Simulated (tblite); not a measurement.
# Run report: C$_{4}$H$_{5}$BF$_{3}$N, geometry relaxation

C$_{4}$H$_{5}$BF$_{3}$N, computed with GFN2-xTB geometry optimisation, gas phase (tblite 0.8.0).

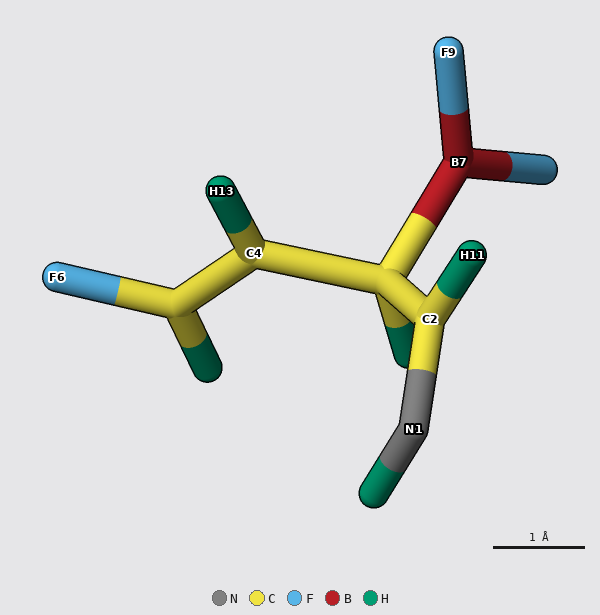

*The starting structure (stick view, seen at a tilt; atoms are numbered from 1 in the order of the input).*

### Input
```
{"job": {"xc": "GFN2-xTB", "basis": "xTB", "kind": "relax"}, "charge": 0, "multiplicity": 1}
N     -0.750400    -2.329100    -0.278100
C     -1.146300    -1.097100    -0.359200
C     -0.340200    -0.005700     0.312900
C      0.822100     0.378300    -0.567400
C      2.071800     0.396900    -0.077600
F      3.095300     0.751000    -0.903100
B     -1.265000     1.286400     0.545000
F     -1.618000     1.677500     1.897300
F     -1.840200     1.980000    -0.574500
H      0.080700    -2.598700     0.253400
H     -2.026300    -0.868300    -0.941000
H     -0.015400    -0.358200     1.311100
H      0.641900     0.644600    -1.586700
H      2.289200     0.142000     0.945800
```

The first line tells a small driver script what to run in tblite; the rest is the geometry in Å.

Run on 1 CPU thread, shared host.

Command:
```bash
OMP_NUM_THREADS=1 python <driver script> task.json out
```

### Log
```
step      E/eV     max force
  0    -801.74961    4.058
  1    -802.21429    4.181
  2    -802.49203    1.836
  3    -802.55102    0.704
  4    -802.59090    0.530
  5    -802.60275    0.386
  6    -802.60889    0.204
  7    -802.61253    0.145
  8    -802.61564    0.168
  9    -802.61677    0.093
 10    -802.61757    0.078
 11    -802.61828    0.073
 12    -802.61908    0.083
 13    -802.61983    0.092
 14    -802.62069    0.112
 15    -802.62192    0.115
 16    -802.62379    0.135
 17    -802.62609    0.143
 18    -802.62821    0.128
 19    -802.63012    0.118
 20    -802.63219    0.147
 21    -802.63457    0.178
 22    -802.63688    0.151
 23    -802.63853    0.090
 24    -802.63967    0.076
 25    -802.64090    0.105
 26    -802.64266    0.113
 27    -802.64470    0.122
 28    -802.64634    0.095
 29    -802.64723    0.168
 30    -802.64897    0.128
 31    -802.65124    0.115
 32    -802.65510    0.180
 33    -802.65943    0.206
 34    -802.66449    0.187
 35    -802.66940    0.154
 36    -802.67325    0.136
 37    -802.67601    0.125
 38    -802.67669    0.345
 39    -802.68038    0.177
 40    -802.68254    0.137
 41    -802.68542    0.119
 42    -802.68770    0.128
 43    -802.69065    0.133
 44    -802.69293    0.097
 45    -802.69410    0.082
 46    -802.69471    0.059
 47    -802.69525    0.102
 48    -802.69570    0.057
 49    -802.69608    0.072
 50    -802.69634    0.033
 51    -802.69659    0.042
 52    -802.69713    0.070
 53    -802.69759    0.066
 54    -802.69802    0.052
 55    -802.69832    0.058
 56    -802.69870    0.064
 57    -802.69932    0.099
 58    -802.70014    0.108
 59    -802.70077    0.088
 60    -802.70102    0.087
 61    -802.70144    0.048
 62    -802.70177    0.055
 63    -802.70266    0.061
 64    -802.70336    0.068
 65    -802.70412    0.055
 66    -802.70468    0.052
 67    -802.70539    0.072
 68    -802.70638    0.093
 69    -802.70706    0.206
 70    -802.70816    0.127
 71    -802.70884    0.101
 72    -802.70926    0.060
 73    -802.70953    0.047
 74    -802.70987    0.054
 75    -802.71021    0.053
 76    -802.71052    0.046
 77    -802.71094    0.070
 78    -802.71160    0.080
 79    -802.71253    0.109
 80    -802.71351    0.108
 81    -802.71436    0.102
 82    -802.71476    0.122
 83    -802.71565    0.093
 84    -802.71617    0.053
 85    -802.71660    0.041
 86    -802.71671    0.034
 87    -802.71693    0.045
 88    -802.71714    0.033
 89    -802.71724    0.022
 90    -802.71728    0.020
 91    -802.71732    0.025
 92    -802.71738    0.029
 93    -802.71744    0.024
 94    -802.71750    0.023
 95    -802.71756    0.020
 96    -802.71764    0.022
 97    -802.71774    0.026
 98    -802.71783    0.020
 99    -802.71789    0.020
100    -802.71792    0.024
101    -802.71795    0.015
102    -802.71798    0.017
103    -802.71800    0.010
104    -802.71802    0.009
105    -802.71803    0.009
106    -802.71805    0.008
107    -802.71806    0.005
108    -802.71806    0.005
109    -802.71807    0.004
110    -802.71807    0.004
111    -802.71807    0.004
112    -802.71807    0.005
113    -802.71808    0.004
114    -802.71808    0.005
115    -802.71808    0.005
116    -802.71809    0.006
117    -802.71809    0.010
118    -802.71810    0.010
119    -802.71811    0.008
120    -802.71811    0.006
121    -802.71812    0.007
122    -802.71813    0.008
123    -802.71814    0.011
124    -802.71815    0.013
125    -802.71816    0.010
126    -802.71818    0.009
127    -802.71820    0.008
128    -802.71822    0.009
129    -802.71823    0.007
130    -802.71824    0.008
131    -802.71825    0.006
132    -802.71825    0.006
133    -802.71825    0.004
134    -802.71826    0.003
135    -802.71826    0.003
136    -802.71826    0.004
137    -802.71826    0.004
138    -802.71826    0.004
139    -802.71826    0.004
140    -802.71827    0.005
141    -802.71827    0.005
142    -802.71827    0.005
143    -802.71828    0.005
144    -802.71828    0.005
145    -802.71828    0.005
146    -802.71828    0.003
```

### Trajectory as extended XYZ (Å, eV, eV/Å), 12 frames, from step=0 to step=146
```
14
Properties=species:S:1:pos:R:3:forces:R:3 step=0 energy=-801.74961
N    -0.7504   -2.3291   -0.2781   -1.6230   2.2180  -0.6680
C    -1.1463   -1.0971   -0.3592    1.9920  -3.4760   0.6430
C    -0.3402   -0.0057    0.3129   -0.7310   1.3870   0.4090
C     0.8221    0.3783   -0.5674    1.1570  -0.2670   1.0130
C     2.0718    0.3969   -0.0776   -1.0550   0.1490  -1.2210
F     3.0953    0.7510   -0.9031   -0.4170  -0.2680   0.8750
B    -1.2650    1.2864    0.5450   -1.6710   1.6990   0.4410
F    -1.6180    1.6775    1.8973    0.6720  -0.6510  -3.5940
F    -1.8402    1.9800   -0.5745    1.2470  -1.4570   3.0750
H     0.0807   -2.5987    0.2534   -0.2450   0.6400  -0.0730
H    -2.0263   -0.8683   -0.9410    0.1320  -0.0930   0.0060
H    -0.0154   -0.3582    1.3111    0.1700  -0.0190  -0.5330
H     0.6419    0.6446   -1.5867   -0.1770   0.0430  -0.2570
H     2.2892    0.1420    0.9458    0.5490   0.0950  -0.1160
14
Properties=species:S:1:pos:R:3:forces:R:3 step=13 energy=-802.61983
N    -0.7861   -2.3435   -0.3034    0.0050  -0.0010   0.0030
C    -1.1013   -1.1391   -0.3530    0.0240   0.0240  -0.0110
C    -0.3666    0.0190    0.3281    0.0660  -0.0230  -0.0080
C     0.8092    0.3792   -0.5424    0.0280   0.0520  -0.0170
C     2.0494    0.3913   -0.0877   -0.0140  -0.0110   0.0090
F     3.0913    0.7290   -0.8629   -0.0680  -0.0170  -0.0190
B    -1.3052    1.2806    0.5527    0.0080   0.0060   0.0160
F    -1.6281    1.7120    1.7517   -0.0070   0.0070  -0.0070
F    -1.8283    1.9694   -0.4364   -0.0010  -0.0330   0.0130
H     0.0397   -2.5661    0.2513   -0.0270  -0.0160   0.0270
H    -1.9673   -0.8792   -0.9517    0.0340   0.0090  -0.0420
H     0.0316   -0.3472    1.2793   -0.0460  -0.0090   0.0790
H     0.6013    0.6409   -1.5681   -0.0040   0.0190  -0.0300
H     2.3598    0.1532    0.9204    0.0030  -0.0060  -0.0140
14
Properties=species:S:1:pos:R:3:forces:R:3 step=26 energy=-802.64266
N    -0.7840   -2.3391   -0.2987   -0.0780   0.0030   0.0260
C    -1.0224   -1.1199   -0.3909    0.0600  -0.0320  -0.0580
C    -0.3627    0.0175    0.3873   -0.0760   0.0540   0.0640
C     0.7875    0.4194   -0.4943   -0.0610   0.0090  -0.0320
C     2.0504    0.3782   -0.1202    0.0340   0.0030   0.0130
F     3.0346    0.6987   -0.9706    0.0840   0.0640  -0.0340
B    -1.3374    1.2572    0.5894    0.0710  -0.0070  -0.0200
F    -1.6448    1.7556    1.7652   -0.0040  -0.0400   0.0100
F    -1.8777    1.8848   -0.4308   -0.0520  -0.0020   0.0050
H    -0.1029   -2.6225    0.4036   -0.0230   0.0410   0.0480
H    -1.7198   -0.8057   -1.1603   -0.0220  -0.0370   0.0030
H     0.0166   -0.3580    1.3425    0.0350  -0.0250  -0.0240
H     0.5348    0.7167   -1.4993    0.0050   0.0350  -0.0760
H     2.4271    0.1166    0.8550    0.0280  -0.0650   0.0760
14
Properties=species:S:1:pos:R:3:forces:R:3 step=39 energy=-802.68038
N    -0.9205   -2.3237   -0.1411   -0.0900   0.0160   0.0020
C    -0.9733   -1.1154   -0.4453    0.1280  -0.1020  -0.0670
C    -0.3177    0.0242    0.3224    0.0590  -0.0420  -0.0270
C     0.8293    0.4969   -0.5342    0.0070   0.0080   0.0470
C     2.0960    0.3805   -0.1727   -0.0860   0.0300  -0.0150
F     3.0860    0.8300   -0.9610   -0.0350  -0.0660   0.0220
B    -1.3643    1.1828    0.6015    0.0630   0.1400  -0.0300
F    -1.6198    1.6470    1.8034   -0.0060  -0.0620   0.0290
F    -2.0396    1.7662   -0.3613   -0.0440   0.0090  -0.0480
H    -0.4200   -2.5402    0.7230   -0.0730  -0.0120  -0.0880
H    -1.4785   -0.8373   -1.3670    0.0190  -0.0680   0.1010
H     0.0700   -0.3855    1.2601    0.0890   0.0620   0.0410
H     0.5779    0.9259   -1.4956    0.0230   0.0120   0.1000
H     2.4740   -0.0517    0.7458   -0.0550   0.0760  -0.0670
14
Properties=species:S:1:pos:R:3:forces:R:3 step=53 energy=-802.69759
N    -1.0191   -2.3201   -0.0893    0.0190   0.0330   0.0540
C    -0.9109   -1.1337   -0.4562   -0.0480  -0.0020  -0.0320
C    -0.2797    0.0237    0.3096   -0.0240  -0.0140  -0.0020
C     0.8408    0.5568   -0.5401   -0.0040  -0.0260   0.0050
C     2.1091    0.3999   -0.2090    0.0030   0.0050   0.0040
F     3.1047    0.8546   -0.9832   -0.0140   0.0270  -0.0260
B    -1.3693    1.1473    0.6012    0.0280  -0.0150  -0.0020
F    -1.6161    1.5793    1.8174   -0.0290  -0.0060  -0.0220
F    -2.0927    1.7050   -0.3422    0.0260   0.0010   0.0180
H    -0.6510   -2.5412    0.8362   -0.0220   0.0100  -0.0380
H    -1.2993   -0.8826   -1.4388    0.0310   0.0070   0.0280
H     0.1297   -0.3582    1.2509    0.0210  -0.0120  -0.0050
H     0.5715    1.0525   -1.4611    0.0160  -0.0150   0.0120
H     2.4817   -0.0836    0.6825   -0.0030   0.0070   0.0080
14
Properties=species:S:1:pos:R:3:forces:R:3 step=66 energy=-802.70468
N    -1.1425   -2.2921   -0.0415   -0.0340  -0.0090  -0.0060
C    -0.8929   -1.1433   -0.4544   -0.0260   0.0020   0.0230
C    -0.2377   -0.0031    0.3145    0.0160  -0.0020   0.0020
C     0.8561    0.5688   -0.5386    0.0080  -0.0390  -0.0330
C     2.1337    0.4456   -0.2335    0.0290  -0.0110  -0.0270
F     3.0892    0.9536   -1.0260    0.0310   0.0000   0.0080
B    -1.3517    1.0929    0.6132    0.0210   0.0320  -0.0110
F    -1.6869    1.4681    1.8263   -0.0110  -0.0300  -0.0120
F    -2.0147    1.6842   -0.3540   -0.0120   0.0300   0.0300
H    -0.8863   -2.4868    0.9247    0.0240  -0.0260   0.0150
H    -1.1728   -0.9070   -1.4746    0.0110  -0.0150  -0.0350
H     0.1946   -0.3988    1.2387   -0.0410   0.0030   0.0270
H     0.5673    1.0709   -1.4496   -0.0220   0.0200   0.0090
H     2.5440   -0.0533    0.6326    0.0050   0.0450   0.0100
14
Properties=species:S:1:pos:R:3:forces:R:3 step=79 energy=-802.71253
N    -1.2084   -2.2882   -0.0250    0.0380   0.0400  -0.0110
C    -0.9209   -1.1508   -0.4468    0.0620  -0.0580   0.0440
C    -0.2244   -0.0236    0.3101   -0.0150   0.0120   0.0300
C     0.8719    0.5307   -0.5498   -0.0820  -0.0190  -0.0700
C     2.1521    0.4849   -0.2371    0.0550   0.0240   0.0410
F     3.0816    1.0003   -1.0582    0.0030  -0.0260   0.0290
B    -1.3243    1.0882    0.6139    0.0000   0.0210   0.0030
F    -1.7645    1.3433    1.8249    0.0040  -0.0230  -0.0090
F    -1.8831    1.8005   -0.3372    0.0040   0.0010   0.0140
H    -0.9463   -2.4919    0.9382   -0.0330   0.0080   0.0090
H    -1.1811   -0.9213   -1.4730   -0.0360   0.0190  -0.0360
H     0.1878   -0.4234    1.2417    0.0220  -0.0070  -0.0070
H     0.5703    0.9793   -1.4848   -0.0020   0.0050  -0.0190
H     2.5887    0.0716    0.6611   -0.0190   0.0020  -0.0200
14
Properties=species:S:1:pos:R:3:forces:R:3 step=92 energy=-802.71738
N    -1.2725   -2.2696    0.0106    0.0110   0.0030   0.0050
C    -0.9246   -1.1628   -0.4443   -0.0100   0.0030  -0.0060
C    -0.2008   -0.0357    0.2869    0.0060   0.0010  -0.0110
C     0.8801    0.5142   -0.5934    0.0240   0.0040   0.0010
C     2.1528    0.5284   -0.2442   -0.0110   0.0040  -0.0020
F     3.0964    1.0367   -1.0518   -0.0050  -0.0100  -0.0030
B    -1.2981    1.0676    0.6244   -0.0070   0.0100  -0.0060
F    -1.8283    1.1903    1.8197   -0.0060  -0.0030   0.0110
F    -1.7726    1.8940   -0.2782   -0.0070   0.0010   0.0050
H    -1.0502   -2.4497    0.9886   -0.0030   0.0140  -0.0150
H    -1.1628   -0.9560   -1.4833    0.0150  -0.0110   0.0220
H     0.2325   -0.4351    1.2095   -0.0090  -0.0120  -0.0040
H     0.5785    0.9166   -1.5494    0.0030  -0.0060   0.0090
H     2.5688    0.1607    0.6828    0.0000   0.0010  -0.0060
14
Properties=species:S:1:pos:R:3:forces:R:3 step=106 energy=-802.71805
N    -1.2942   -2.2547    0.0215   -0.0010   0.0080  -0.0020
C    -0.9113   -1.1654   -0.4478   -0.0020  -0.0020   0.0030
C    -0.1931   -0.0341    0.2830   -0.0020   0.0010   0.0040
C     0.8851    0.5218   -0.5958   -0.0030   0.0000   0.0030
C     2.1594    0.5338   -0.2536   -0.0040   0.0000  -0.0010
F     3.0984    1.0397   -1.0679    0.0020   0.0000   0.0020
B    -1.3025    1.0549    0.6316   -0.0010   0.0010  -0.0010
F    -1.8450    1.1447    1.8249    0.0000  -0.0040  -0.0040
F    -1.7789    1.8959   -0.2560    0.0000   0.0000   0.0000
H    -1.1125   -2.4100    1.0117    0.0030  -0.0020  -0.0020
H    -1.1068   -0.9820   -1.4991    0.0020  -0.0020   0.0010
H     0.2403   -0.4371    1.2039    0.0020   0.0030   0.0040
H     0.5797    0.9265   -1.5493    0.0030  -0.0010  -0.0030
H     2.5807    0.1654    0.6706    0.0000  -0.0030  -0.0050
14
Properties=species:S:1:pos:R:3:forces:R:3 step=119 energy=-802.71811
N    -1.2969   -2.2517    0.0235    0.0000  -0.0060   0.0020
C    -0.9084   -1.1647   -0.4457   -0.0050   0.0060  -0.0010
C    -0.1912   -0.0322    0.2845    0.0000   0.0000   0.0010
C     0.8857    0.5226   -0.5963   -0.0020   0.0040   0.0000
C     2.1606    0.5334   -0.2566    0.0020   0.0010   0.0010
F     3.0987    1.0403   -1.0713    0.0010  -0.0030  -0.0020
B    -1.3039    1.0535    0.6321   -0.0010  -0.0030  -0.0020
F    -1.8564    1.1314    1.8215   -0.0020  -0.0010   0.0020
F    -1.7755    1.9003   -0.2523    0.0010   0.0020  -0.0020
H    -1.1205   -2.4068    1.0145    0.0020   0.0010   0.0030
H    -1.0979   -0.9831   -1.4984   -0.0010  -0.0020  -0.0040
H     0.2427   -0.4330    1.2061    0.0020  -0.0020   0.0010
H     0.5790    0.9267   -1.5497    0.0020   0.0040   0.0000
H     2.5834    0.1629    0.6660    0.0010  -0.0010   0.0010
14
Properties=species:S:1:pos:R:3:forces:R:3 step=132 energy=-802.71825
N    -1.2836   -2.2501    0.0292    0.0000   0.0020  -0.0010
C    -0.9053   -1.1602   -0.4416    0.0020  -0.0040   0.0010
C    -0.1916   -0.0235    0.2869   -0.0010  -0.0030   0.0000
C     0.8856    0.5305   -0.5939   -0.0010  -0.0010   0.0010
C     2.1626    0.5224   -0.2615   -0.0030   0.0000  -0.0020
F     3.1023    1.0248   -1.0771    0.0000   0.0010   0.0010
B    -1.3131    1.0541    0.6294    0.0030  -0.0020  -0.0020
F    -1.8872    1.1130    1.8097   -0.0020   0.0020   0.0050
F    -1.7749    1.9089   -0.2526    0.0010   0.0040  -0.0030
H    -1.1017   -2.4037    1.0196    0.0010   0.0000   0.0000
H    -1.1003   -0.9799   -1.4936    0.0010   0.0000   0.0010
H     0.2422   -0.4224    1.2095   -0.0010   0.0000  -0.0010
H     0.5783    0.9473   -1.5416    0.0020   0.0010   0.0010
H     2.5861    0.1383    0.6554   -0.0010   0.0000  -0.0020
14
Properties=species:S:1:pos:R:3:forces:R:3 step=146 energy=-802.71828
N    -1.2806   -2.2515    0.0313   -0.0020  -0.0020   0.0000
C    -0.9026   -1.1622   -0.4410   -0.0010   0.0000   0.0000
C    -0.1926   -0.0229    0.2871    0.0000   0.0010   0.0010
C     0.8840    0.5330   -0.5931    0.0010   0.0000  -0.0010
C     2.1616    0.5203   -0.2635    0.0000  -0.0010   0.0000
F     3.1006    1.0254   -1.0780    0.0010   0.0000   0.0000
B    -1.3144    1.0547    0.6287   -0.0020   0.0000   0.0000
F    -1.8938    1.1104    1.8067    0.0010   0.0000   0.0000
F    -1.7698    1.9146   -0.2518    0.0010   0.0000   0.0000
H    -1.1017   -2.4024    1.0227    0.0010   0.0000   0.0000
H    -1.0945   -0.9846   -1.4939    0.0010   0.0000   0.0000
H     0.2412   -0.4207    1.2102    0.0000   0.0000   0.0000
H     0.5761    0.9559   -1.5378   -0.0010   0.0000  -0.0010
H     2.5859    0.1295    0.6501    0.0010   0.0000   0.0000
```

### Summary

- outcome: converged
- total energy: −802.7183 eV
- wall time: 0.85 s
- peak memory: 0.18 GiB

Hardware used: one thread of AMD EPYC 7B13. The machine was shared with other jobs.
